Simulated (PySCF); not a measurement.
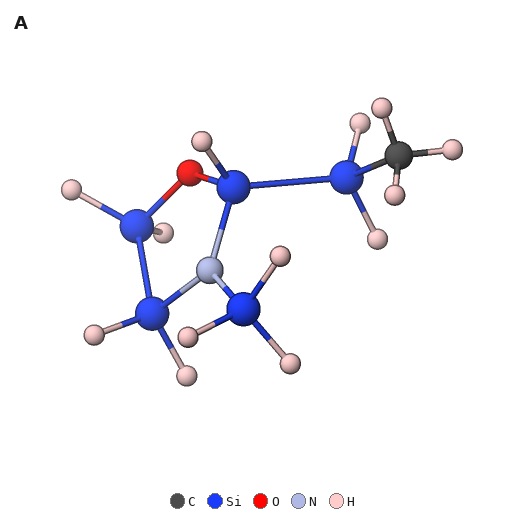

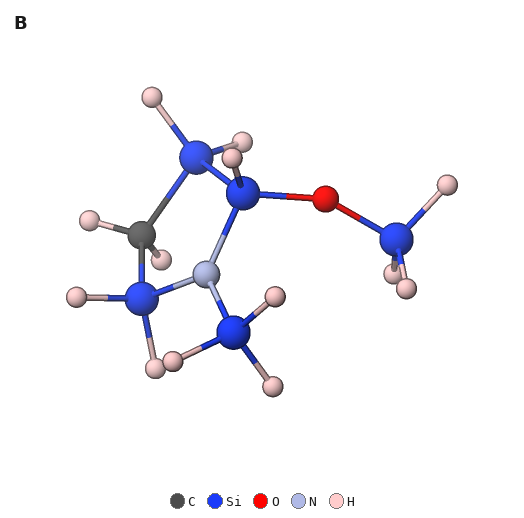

2 stationary structures of one formula. Geometries: GFN2-xTB. Electronic energies: PBE0/pcSseg-1 (PySCF 2.14.0), without zero-point energy. No frequency run is at hand to confirm each as a minimum. Each is one conformer, not always the lowest.

**How are they related?**

They are constitutional isomers of CH13NOSi5: A `C[SiH2][Si@H]1O[SiH2][SiH2]N1[SiH3]`, B `[SiH3]O[Si@H]1[SiH2]C[SiH2]N1[SiH3]`.

**Rank them by energy, lowest first.**

B is lowest; A lies 7.5 kcal/mol above it.

The geometry is semi-empirical. Around Si such bond lengths and angles can be off by a tenth of an ångström or more and by several degrees, and values that hang on the shape move with them.

Timing: of two timed runs behind this (PBE0/pcSseg-1 NMR shielding; inputs of 21 atoms), the shorter took 70 s of wall time and the longer 73 s, on one thread of Arm Neoverse V1. The hosts were shared with other jobs.
